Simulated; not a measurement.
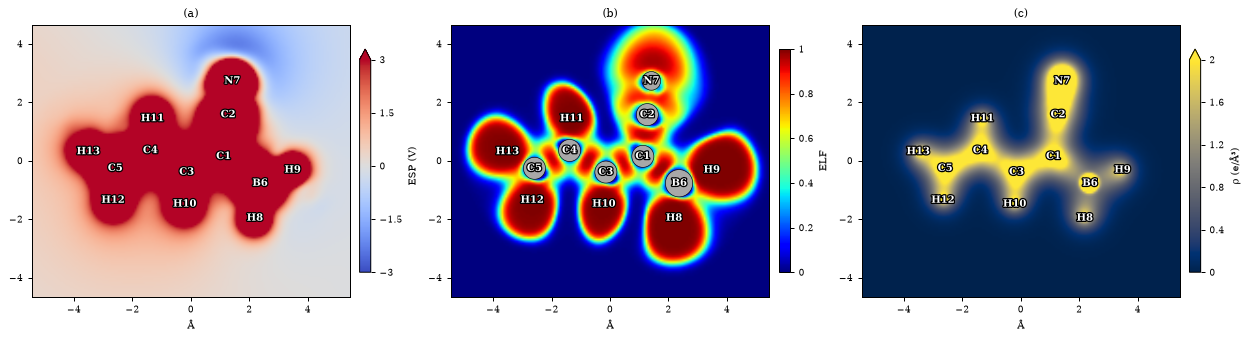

Figure. C₅H₆BN (SMILES B/C(C#N)=C/C=C). (a) electrostatic potential; (b) electron localisation function; (c) total electron density on the molecular plane. Grey discs cover the atomic cores in the ELF map.

Geometry: B3LYP-D3(BJ)/def2-SVP.

All numbers below come from isolated molecule in a Gaussian basis; Kohn-Sham density functional theory, functional PBE0.

Input

```
crystal:
  periodic: [false, false, false]
  atoms:
    - {symbol: C, position_ang: [-2.239821, 0.437413, 0.699384]}
    - {symbol: C, position_ang: [-1.283152, 1.217416, 1.434028]}
    - {symbol: C, position_ang: [-1.793514, -0.446626, -0.253315]}
    - {symbol: C, position_ang: [-0.415996, -0.689805, -0.613656]}
    - {symbol: C, position_ang: [-0.064425, -1.578100, -1.563332]}
    - {symbol: B, position_ang: [-3.750225, 0.589707, 0.976318]}
    - {symbol: "N", position_ang: [-0.520528, 1.854904, 2.035828]}
    - {symbol: H, position_ang: [-4.516170, -0.085862, 0.334678]}
    - {symbol: H, position_ang: [-4.158733, 1.357677, 1.806356]}
    - {symbol: H, position_ang: [-2.554489, -1.022119, -0.791105]}
    - {symbol: H, position_ang: [0.351602, -0.118882, -0.081033]}
    - {symbol: H, position_ang: [-0.817832, -2.157713, -2.106042]}
    - {symbol: H, position_ang: [0.982133, -1.751233, -1.824985]}
basis:
  gaussian:
    orbitals: def2-SVPD
hamiltonian:
  xc: {name: PBE0}
output:
  forces: true
  orbitals: {seedname: orbitals}
```

Command:

```sh
dft run input.yaml --threads 2 --pin off --max-ram 5220MiB --events-out events.jsonl --progress --plain --runs-dir runs
```

> Interpret the plot.

Atoms in the plane: C, B, N and H.
C–N (1.16 Å): ρ is about 3.4 e/Å³ halfway; the ELF peaks at about 0.85 between the atoms; a multiple bond.
C–C (1.35 Å): ρ at the midpoint is about 2.3 e/Å³; the ELF peaks at about 0.95 between the atoms, as expected for localised, covalent bonding.
C–B (1.54 Å): ρ at the midpoint is about 1.4 e/Å³; the ELF peaks at about 0.95 between the atoms; a shared electron pair.
C–H (1.09 Å): ρ is about 2 e/Å³ halfway; the ELF climbs to about 1 towards the hydrogen, as it does in any bond to H: a covalent bond by its length.
C–C (1.44 Å): ρ is about 1.9 e/Å³ halfway; the ELF peaks at about 0.95 between the atoms, as expected for a covalent bond.
The ELF also peaks beside N7, away from the bonds: lone-pair regions.
Outside the dense part of the molecule the potential is most negative (−2.3 V) near N7.

The run behind this (13 atoms in its input) needed 3.6 s on 2 threads of Intel Xeon 6975P-C (Granite Rapids). The host was shared with other jobs. The program was a development build.
